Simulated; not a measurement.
# A two-dimensional sheet of Te₂W of the 1H type: a line through a two-coordinate scan

How does the energy of a two-dimensional sheet of Te₂W of the 1H type (3 atoms in the cell) vary with thickness: height of Te2 above Te3, all heights scaled alike, at lattice constant a of the sheet (both vectors scaled alike) = 3.451 Å?

Program: an electronic-structure code. Level of theory: DFT PBE+D3(BJ), scalar-relativistic, plane waves, PAW. These are calculated values, not measurements.

20 further runs of the same task are left out: 20 set aside as unsound or not needed. Runs told in other sessions of the task aren't counted.

## (1) The system as given

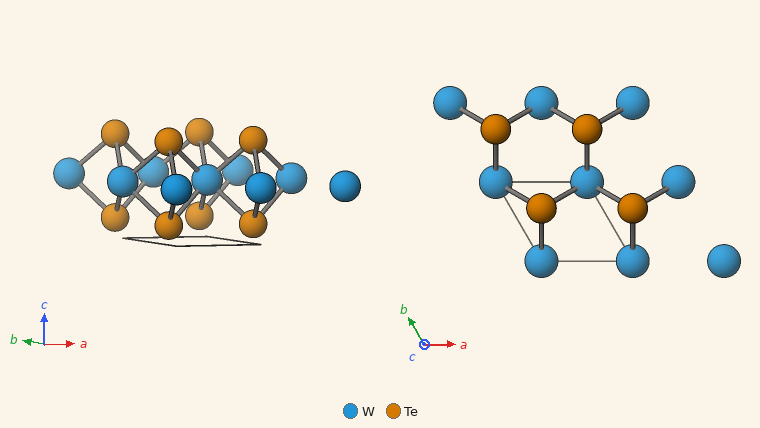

Start, viewed from the side (left, normal up) and from above (right); tungsten blue, tellurium orange; 2×2 surface cells, with atoms on the cell's edges repeated; the outline under the slab is one cell, and the vacuum is left out.

As a file:

```cif
data_structure
_symmetry_space_group_name_H-M 'P 1'
_symmetry_Int_Tables_number 1
_cell_length_a 3.4510
_cell_length_b 3.4510
_cell_length_c 32.0000
_cell_angle_alpha 90.000
_cell_angle_beta 90.000
_cell_angle_gamma 120.000
_cell_volume 330.04
loop_
_atom_site_label
_atom_site_type_symbol
_atom_site_fract_x
_atom_site_fract_y
_atom_site_fract_z
_atom_site_occupancy
W1 W 0.00000 0.00000 0.50000 1
Te1 Te 0.33333 0.66667 0.55330 1
Te2 Te 0.33333 0.66667 0.44670 1
```

This is the geometry of the first run shown, built on a cell relaxed beforehand with the same method.

## (2) What is varied

Atoms count from 1 in the order of the input.

The lattice constant and the thickness of a sheet are varied, nothing relaxed.

The axes are (1) lattice constant a of the sheet (both vectors scaled alike): 7 values from 3.334 to 3.685 Å; (2) thickness: height of Te2 above Te3, all heights scaled alike: 7 values from 3.411 to 3.885 Å.

Nothing else is relaxed. Points are written as (first, second).

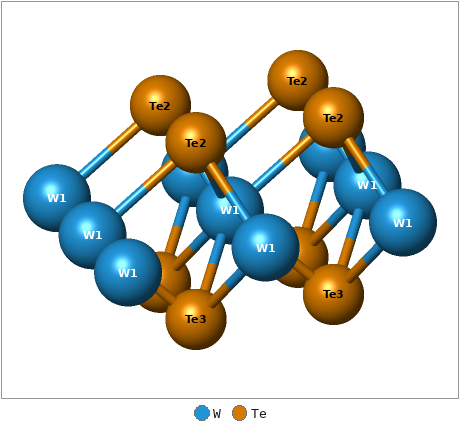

The geometry at (3.451 Å, 3.411 Å).

## (3) The run at (3.451 Å, 3.411 Å)

Along c the cell is not periodic, so the sheet has no images above or below.

Input file input.yaml:

```yaml
crystal:
  lattice:
    - [3.451, 0.0, 0.0]
    - [-1.7255, 2.9886536685, 0.0]
    - [0.0, 0.0, 32.0]
  atoms:
    - { symbol: W, position: [0.0, 0.0, 0.5] }
    - { symbol: Te, position: [0.3333333333, 0.6666666667, 0.553296875] }
    - { symbol: Te, position: [0.3333333333, 0.6666666667, 0.446703125] }
  periodic: [true, true, false]
basis:
  ecutwfc: 420
kpoints:
  mp_grid: { grid: [9, 9, 1] }
hamiltonian:
  xc: pbe
  pseudopotentials: { kind: paw, paw: { folder: soft_1 } }
  dispersion: d3bj
scf:
  occupations: { method: gaussian, width: 0.02 }
output:
  forces: true
  stress: true
  eigenvalues: true
```

On the command line:

```
dft run input.yaml --threads 1 --pin off --max-ram 3072MiB --backend cpu --events-out ev --progress --plain --runs-dir out
```

What it wrote:

```text
Warning: RAYON_NUM_THREADS=1 ignored (pool sized by the plan → 1); use --threads N
Engine: dft, x86_64-unknown-linux-gnu
Pseudopotentials: kind: paw
Pseudopotential: W, paw, valence charge 14, recommended cutoff 420 eV (normal), <dir>
Pseudopotential: Te, paw, valence charge 16, recommended cutoff 420 eV (normal), <dir>
Functional definition: PBE
  parameter kappa = 0.804
  parameter beta = 0.06672455060314922
  exchange = pbe_x(kappa = kappa, mu = beta*pi^2/3)
  correlation = pbe_c(beta = beta)
Crystal: 3 atoms, lattice volume = 330.043 Å³
Basis set: ecut = 420 eV, 6407 PW (Γ), exchange–correlation on 48×48×432 points (8 copies of the dense FFT grid, shifted against one another)
Bands: 28, of which v1, the nominal top of the filled ones, is band 23 counted from 1 (22 counted from 0)
Symmetry: 12 space group operations
Space group: P-6m2 (ITA 187), of the structure as read, at distance tolerance 6.9e-5 Å
k-points: 12 of 81 (time reversal used)
Non-local potential: W, projectors of the file, l = 0: 3, l = 1: 2, l = 2: 2, l = 3: 1
Non-local potential: Te, projectors of the file, l = 0: 2, l = 1: 2, l = 2: 2, l = 3: 1
PAW form: soft (Blöchl's): semilocal exchange-correlation on the pseudo side does not see the compensation charge
PAW one-centre angular grid: W, 590 points (default); XC on 64 Gauss nodes
PAW one-centre angular grid: Te, 590 points (default); XC on 64 Gauss nodes
Initial density: superposition of atomic densities (neutral atoms: chi_scale 0, normalization atom)
Initial wavefunctions: pseudopotential atomic-orbital guess
Functional: x = pbe(κ = 0.804, μ = 0.2195149727645171), c = pbe(β = 0.06672455060314922)
SCF iter   1: F=—  HF=-24347.501590 eV  |F-HF|=—  |Δ(HF+E_count)|=         —  Δρ=1.56e-2  dr2=2.95e0  ethr=3.10e-3  ⟨swp⟩=21.4  Hψ=3028  notcnv=0
preconditioner: auto → Resta (q_TF=auto, 1.965 Å⁻¹)  ε∞=2.1  [insulator: Δε(μ)=0.801 eV  Ē_g=8.247 eV  σ=0.020 eV  W_gap=1.00  n_scr=20 (ndim 8)  ℏωp=8.7 eV  f_vac=0.757  D(μ)=0.00/eV (n_scr^D=0)  ε∞_Penn≈2.1  vacuum switching on, ρ_ref=4.9e-3 e/Å³]
SCF iter   2: F=—  HF=-24347.323311 eV  |F-HF|=—  |Δ(HF+E_count)|=   1.78e-1  Δρ=1.50e-2  dr2=2.09e0  ethr=3.10e-3  ⟨swp⟩=5.0  Hψ=906  notcnv=0  defer=12
SCF iter   3: F=—  HF=-24347.037364 eV  |F-HF|=—  |Δ(HF+E_count)|=   2.86e-1  Δρ=5.77e-3  dr2=1.36e-1  ethr=3.10e-3  ⟨swp⟩=4.1  Hψ=610  notcnv=0  defer=12
SCF iter   4: F=—  HF=-24347.011984 eV  |F-HF|=—  |Δ(HF+E_count)|=   2.54e-2  Δρ=1.29e-3  dr2=3.69e-3  ethr=2.95e-4  ⟨swp⟩=3.9  Hψ=749  notcnv=0  defer=12
SCF iter   5: F=—  HF=-24347.011742 eV  |F-HF|=—  |Δ(HF+E_count)|=   2.42e-4  Δρ=3.15e-4  dr2=2.50e-4  ethr=8.02e-6  ⟨swp⟩=3.8  Hψ=799  notcnv=0  defer=12
SCF iter   6: F=—  HF=-24347.011856 eV  |F-HF|=—  |Δ(HF+E_count)|=   1.14e-4  Δρ=6.57e-5  dr2=2.08e-5  ethr=5.43e-7  ⟨swp⟩=3.5  Hψ=701  notcnv=0  defer=12
SCF iter   7: F=—  HF=-24347.011858 eV  |F-HF|=—  |Δ(HF+E_count)|=   2.30e-6  Δρ=1.26e-5  dr2=4.87e-7  ethr=4.52e-8  ⟨swp⟩=3.8  Hψ=722  notcnv=0  defer=12
SCF iter   8: F=-24347.011859 eV  HF=-24347.011859 eV  |F-HF|=2.78e-8  |Δ(HF+E_count)|=   8.41e-7  Δρ=2.30e-6  dr2=4.52e-8  ethr=2.17e-10  ⟨swp⟩=22.2  Hψ=2365  notcnv=0
SCF 1 converged in 8 iterations: F = -24347.011859 eV  dr2 = 4.52e-8
SCF converged after 8 iterations
Free energy (F): -24347.011859 eV
Harris-Foulkes:  -24347.011859 eV  (|F-HF|=2.78e-8)
Internal energy: -24347.011859 eV  (E = F + TS)
E sigma→0 (E₀):  -24347.011859 eV
Fermi energy:    -4.339642 eV
--- Per-component energies (eV) ---
  E_band       = -1414.865480
  E_kinetic    = 776.989713
  E_local      = -119728.356908  (includes V_loc(G=0)·N_el)
  E_nonlocal   = 109.971785
  E_hartree    = 59413.137342
  E_xc         = -515.397553
  E_vxc        = -439.084406  (∫ρ·V_xc dr)
  E_paw        = -17924.273573  (= ΣΔE_a)
  E_vpaw       = -960.630679  (= ΣTr[D̂ρ^β])
  E_aug_tail   = 0.000343  (compensation charges beyond the density's cutoff)
  E_ewald      = 53522.156641
  E_disp       = -1.239649  (pairwise vdW)
  E_smearing   = -0.000000  (= −TS)
  E_closure    = -0.000000  (closes the sum)
  Σ components = -24347.011859   (vs F -24347.011859, Δ=0.00e0)
--- Forces (eV/Å), atoms counted from 1 ---
  atom   1  W      0.00000000     0.00000000     0.00000000
  atom   2  Te     0.00000000    -0.00000000     2.53118767
  atom   3  Te     0.00000000    -0.00000000    -2.53118767
  max |Σ_I F_I| component: 6.48e-17 eV/Å
--- 2D stress c σ (N/m, compression-positive) ---
        7.724411       0.000000       0.000000
        0.000000       7.724411       0.000000
        0.000000       0.000000       0.000000
  P = ½ c Tr σ = 7.7244 N/m
--- Band table (eV; the first three rows and the last of 12) ---
  k-point 0: bands = ["-78.4448", "-42.7757", "-42.7661", "-42.7661", "-41.4430", "-41.4430", "-41.4176", "-41.4176", "-41.3692", "-41.3692", "-41.3621", "-41.3423", "-41.3338", "-41.3338", "-18.5154", "-16.9229", "-10.8294", "-7.0604", "-7.0604", "-6.6969", "-5.9155", "-5.9155", "-5.3014", "-1.2997 (-1.2997°)", "-1.2997 (-1.2997°)", "-0.8223", "-0.8223", "-0.6580"]
  k-point 1: bands = ["-78.4442", "-42.7823", "-42.7791", "-42.7708", "-41.4398", "-41.4372", "-41.4201", "-41.4167", "-41.3695", "-41.3647", "-41.3611", "-41.3405", "-41.3368", "-41.3311", "-18.3114", "-16.8044", "-10.6126", "-7.5235", "-7.1402", "-6.8865", "-6.1900", "-5.7300", "-5.3420", "-1.8567", "-1.8315", "-1.2460 (-1.2460°)", "-1.0471", "-0.3310"]
  k-point 2: bands = ["-78.4427", "-42.8122", "-42.7986", "-42.7827", "-41.4318", "-41.4271", "-41.4266", "-41.4137", "-41.3702", "-41.3621", "-41.3500", "-41.3396", "-41.3357", "-41.3249", "-17.7338", "-16.4704", "-10.0600", "-8.5665", "-7.9802", "-6.7645", "-6.4167", "-5.9323", "-5.6687", "-2.8248", "-2.0842", "-2.0341", "-0.5830", "0.1717"]
  k-point 11: bands = ["-78.4390", "-42.8710", "-42.8354", "-42.8320", "-41.4284", "-41.4265", "-41.4214", "-41.4022", "-41.3784", "-41.3772", "-41.3339", "-41.3267", "-41.3081", "-41.2938", "-15.6562", "-15.3081", "-10.2283", "-10.1135", "-9.3273", "-8.1897", "-8.1434", "-6.6011", "-4.8901", "-3.7892", "-2.4020", "-1.5151", "-0.0312", "0.4002"]
  ° read free of the cell's end (the report's vacuum.weakly_bound_levels)
```

Run time: 11 s. Hardware: 1 thread of Intel Xeon Platinum 8259CL at 2.50GHz (Skylake/Cascade Lake), shared host; peak memory 0.51 GiB.

This gives gap on the mesh 1.10 eV; ionisation potential 4.89 eV; electron affinity 3.79 eV.

## (4) Variant: mp_grid.shift [0.5, 0.5, 0.0], ecutwfc left out

input.yaml: that of step 3 with these lines changed.

```diff
@@ -10,6 +10,4 @@
   periodic: [true, true, false]
-basis:
-  ecutwfc: 420
 kpoints:
-  mp_grid: { grid: [9, 9, 1] }
+  mp_grid: { grid: [9, 9, 1], shift: [0.5, 0.5, 0.0] }
 hamiltonian:
@@ -22,3 +20,3 @@
   forces: true
+  eigenvalues: true
   stress: true
-  eigenvalues: true
```

On the command line:

```
dft run input.yaml --threads 1 --pin off --max-ram 3072MiB --backend cpu --events-out ev --progress --plain --runs-dir out
```

What it wrote:

```text
Warning: crystal.symmetry: narrowed to the stabiliser of the k-point mesh — unitary ops 12 → 4; excluded 8 operations that carry a point of the 9×9×1 mesh (shift [0.5, 0.5, 0]) off the mesh (the run samples exactly the mesh kpoints.mp_grid names, as under crystal.symmetry.detect: false, and its converged state has the mesh's symmetry, not the crystal's; ε∞, the Born charges and the force constants of a linear response (`dielectric:` by the response, `phonons.method: dfpt`) are averaged over those of the crystal's operations that the state keeps within a tolerance, where `mesh_tensors`, `unaveraged_element` or `gamma_mean_max_change_ev_ang2` stands beside them; a row that `dielectric.field_direction` solves alone is averaged likewise, with nothing beside; a Γ-centred mesh of equal divisions is mapped onto itself by every operation and keeps the whole group, as does a half-shifted one under kpoints.further_shifts: images)
Warning: RAYON_NUM_THREADS=1 ignored (pool sized by the plan → 1); use --threads N
[... 9 set-up lines as earlier in the session ...]
Crystal: 3 atoms, lattice volume = 330.043 Å³
Basis set: ecut = 420 eV, 6407 PW (Γ), exchange–correlation on 48×48×432 points (8 copies of the dense FFT grid, shifted against one another)
Bands: 28, of which v1, the nominal top of the filled ones, is band 23 counted from 1 (22 counted from 0)
Symmetry: 4 space group operations
k-points: 25 of 81 (time reversal used)
[... 8 set-up lines as earlier in the session ...]
SCF iter   1: F=—  HF=-24347.502911 eV  |F-HF|=—  |Δ(HF+E_count)|=         —  Δρ=1.57e-2  dr2=2.95e0  ethr=3.10e-3  ⟨swp⟩=19.9  Hψ=6196  notcnv=0
preconditioner: auto → Resta (q_TF=auto, 1.965 Å⁻¹)  ε∞=2.1  [insulator: Δε(μ)=1.153 eV  Ē_g=8.243 eV  σ=0.020 eV  W_gap=1.00  n_scr=20 (ndim 8)  ℏωp=8.7 eV  f_vac=0.757  D(μ)=0.00/eV (n_scr^D=0)  ε∞_Penn≈2.1  vacuum switching on, ρ_ref=4.9e-3 e/Å³]
SCF iter   2: F=—  HF=-24347.321487 eV  |F-HF|=—  |Δ(HF+E_count)|=   1.81e-1  Δρ=1.49e-2  dr2=2.07e0  ethr=3.10e-3  ⟨swp⟩=5.0  Hψ=1861  notcnv=0  defer=25
SCF iter   3: F=—  HF=-24347.037791 eV  |F-HF|=—  |Δ(HF+E_count)|=   2.84e-1  Δρ=5.75e-3  dr2=1.31e-1  ethr=3.10e-3  ⟨swp⟩=4.0  Hψ=1259  notcnv=0  defer=25
SCF iter   4: F=—  HF=-24347.012223 eV  |F-HF|=—  |Δ(HF+E_count)|=   2.56e-2  Δρ=1.21e-3  dr2=2.80e-3  ethr=2.86e-4  ⟨swp⟩=4.0  Hψ=1604  notcnv=0  defer=25
SCF iter   5: F=—  HF=-24347.012155 eV  |F-HF|=—  |Δ(HF+E_count)|=   6.79e-5  Δρ=3.06e-4  dr2=2.19e-4  ethr=6.08e-6  ⟨swp⟩=3.7  Hψ=1625  notcnv=0  defer=25
SCF iter   6: F=—  HF=-24347.012263 eV  |F-HF|=—  |Δ(HF+E_count)|=   1.08e-4  Δρ=7.29e-5  dr2=1.70e-5  ethr=4.77e-7  ⟨swp⟩=3.3  Hψ=1450  notcnv=0  defer=25
SCF iter   7: F=—  HF=-24347.012260 eV  |F-HF|=—  |Δ(HF+E_count)|=   2.67e-6  Δρ=1.09e-5  dr2=4.39e-7  ethr=3.69e-8  ⟨swp⟩=3.4  Hψ=1503  notcnv=0  defer=25
SCF iter   8: F=-24347.012261 eV  HF=-24347.012261 eV  |F-HF|=6.19e-9  |Δ(HF+E_count)|=   6.05e-7  Δρ=2.44e-6  dr2=2.71e-8  ethr=2.17e-10  ⟨swp⟩=22.9  Hψ=4987  notcnv=0
SCF 1 converged in 8 iterations: F = -24347.012261 eV  dr2 = 2.71e-8
SCF converged after 8 iterations
Free energy (F): -24347.012261 eV
Harris-Foulkes:  -24347.012261 eV  (|F-HF|=6.19e-9)
Internal energy: -24347.012261 eV  (E = F + TS)
E sigma→0 (E₀):  -24347.012261 eV
Fermi energy:    -4.308254 eV
--- Per-component energies (eV) ---
  E_band       = -1414.856102
  E_kinetic    = 776.985764
  E_local      = -119728.353019  (includes V_loc(G=0)·N_el)
  E_nonlocal   = 109.971676
  E_hartree    = 59413.136542
  E_xc         = -515.397368
  E_vxc        = -439.084141  (∫ρ·V_xc dr)
  E_paw        = -17924.273190  (= ΣΔE_a)
  E_vpaw       = -960.630210  (= ΣTr[D̂ρ^β])
  E_aug_tail   = 0.000343  (compensation charges beyond the density's cutoff)
  E_ewald      = 53522.156641
  E_disp       = -1.239649  (pairwise vdW)
  E_smearing   = -0.000000  (= −TS)
  E_closure    = -0.000000  (closes the sum)
  Σ components = -24347.012261   (vs F -24347.012261, Δ=0.00e0)
--- Forces (eV/Å), atoms counted from 1 ---
  atom   1  W     -0.00045355     0.00026186     0.00000000
  atom   2  Te     0.00022679    -0.00013094     2.52938293
  atom   3  Te     0.00022679    -0.00013094    -2.52938293
  max |Σ_I F_I| component: 3.65e-8 eV/Å
--- 2D stress c σ (N/m, compression-positive) ---
        7.725476       0.005872       0.000000
        0.005872       7.732256       0.000000
        0.000000       0.000000       0.000000
  P = ½ c Tr σ = 7.7289 N/m
--- Band table (eV; the first three rows and the last of 25) ---
  k-point 0: bands = ["-78.4443", "-42.7800", "-42.7759", "-42.7702", "-41.4405", "-41.4383", "-41.4192", "-41.4168", "-41.3692", "-41.3656", "-41.3610", "-41.3407", "-41.3360", "-41.3315", "-18.3616", "-16.8334", "-10.6653", "-7.4127", "-7.0435", "-6.9316", "-6.1551", "-5.7228", "-5.3270", "-1.7663 (-1.7663°)", "-1.6389 (-1.6389°)", "-1.1850 (-1.1850°)", "-1.1024", "-0.3736"]
  k-point 1: bands = ["-78.4430", "-42.8045", "-42.7942", "-42.7808", "-41.4340", "-41.4277", "-41.4248", "-41.4147", "-41.3699", "-41.3611", "-41.3533", "-41.3396", "-41.3365", "-41.3258", "-17.8725", "-16.5500", "-10.1754", "-8.3282", "-7.7454", "-6.7998", "-6.5665", "-5.7140", "-5.5481", "-2.6802", "-2.1990", "-1.9835", "-0.6811", "0.0830"]
  k-point 2: bands = ["-78.4413", "-42.8420", "-42.8123", "-42.7947", "-41.4334", "-41.4261", "-41.4193", "-41.4107", "-41.3708", "-41.3667", "-41.3370", "-41.3346", "-41.3286", "-41.3195", "-17.0945", "-16.1076", "-9.9371", "-9.0775", "-8.7596", "-7.3399", "-6.3567", "-6.1279", "-5.7498", "-3.0333", "-2.5675", "-1.7867", "-0.3870", "0.6932"]
  k-point 24: bands = ["-78.4396", "-42.8792", "-42.8287", "-42.8062", "-41.4435", "-41.4179", "-41.4161", "-41.4050", "-41.3730", "-41.3710", "-41.3308", "-41.3271", "-41.3150", "-41.3080", "-16.0530", "-15.5647", "-11.2762", "-9.9384", "-8.7613", "-7.6281", "-6.5119", "-5.9030", "-5.3619", "-2.9447", "-2.5450", "-1.5787", "-0.9311", "-0.1285"]
  ° read free of the cell's end (the report's vacuum.weakly_bound_levels)
```

Run time: 20 s. Hardware: 1 thread of Intel Xeon Platinum 8259CL at 2.50GHz (Skylake/Cascade Lake), shared host; peak memory 0.57 GiB.

| run | ending | energy change | gap (eV) | force (eV/Å) | cycles | time |
| --- | --- | --- | --- | --- | --- | --- |
| step 3 | converged | 0 | 1.10 | 2.53 | 8 | 11 s |
| variant | converged | -0.1 meV/atom | 1.41 | 2.53 | 8 | 20 s |

Changing the k-point mesh moves the energy by -0.1 meV/atom, and the gap on the mesh goes from 1.10 to 1.41 eV. The energy is not variational in the mesh, so the sign tells nothing. A gap read on a mesh depends on which points the mesh holds, and a coarse mesh shifts the density too. Cost: 20 s against 11 s.

[end of part 1 of 3]
